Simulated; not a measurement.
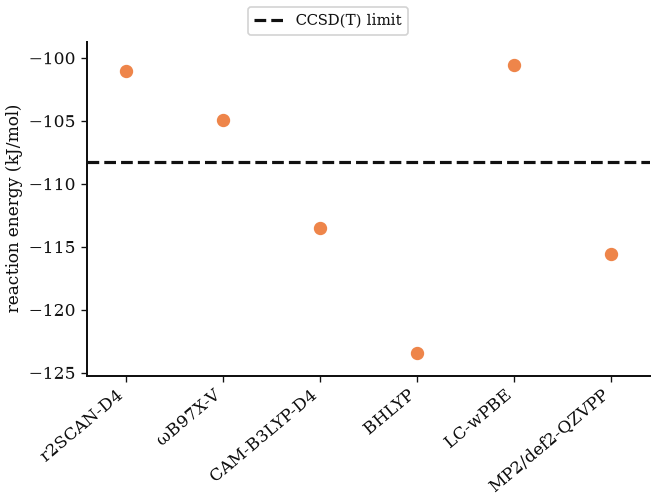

Electronic reaction energy of CH₇ClOSi₂ (C[Si](O)([SiH3])Cl) + SiH₃OF (O[SiH2]F) → Si₂H₅OF (F[SiH2]O[SiH3]) + CH₅ClOSi (C[SiH](O)Cl) (SMILES in brackets) at several levels (functionals in def2-TZVPP unless a basis is named), isolated molecules at PBE0-D4 triple-zeta geometries, minima by their frequencies, no zero-point or thermal terms. The line is frozen-core CCSD(T) at the basis limit (MP2 extrapolated from triple and quadruple zeta, plus CCSD(T) less MP2 in a smaller set). No dispersion term is added to BHLYP and LC-wPBE. The distance of MP2/def2-QZVPP to the limit includes basis error.

Q: What do zero-point energy and temperature add?

A: Zero-point change −0.8 kJ/mol; at 298.15 K and 1 bar the CCSD(T) limit plus thermal terms gives an enthalpy of reaction of −110.5 and a free energy of −113.9 kJ/mol (harmonic PBE0-D4 modes, ideal gas).

Q: Give the values.

A:
```csv
level,kJ/mol,less CCSD(T) limit
r2SCAN-D4,−101.0,7.2
ωB97X-V,−105.0,3.3
CAM-B3LYP-D4,−113.5,−5.3
BHLYP,−123.4,−15.2
LC-wPBE,−100.6,7.7
MP2/def2-QZVPP,−115.6,−7.3
CCSD(T) limit,−108.2,0.0
```

Caveats: one conformer of each flexible molecule.
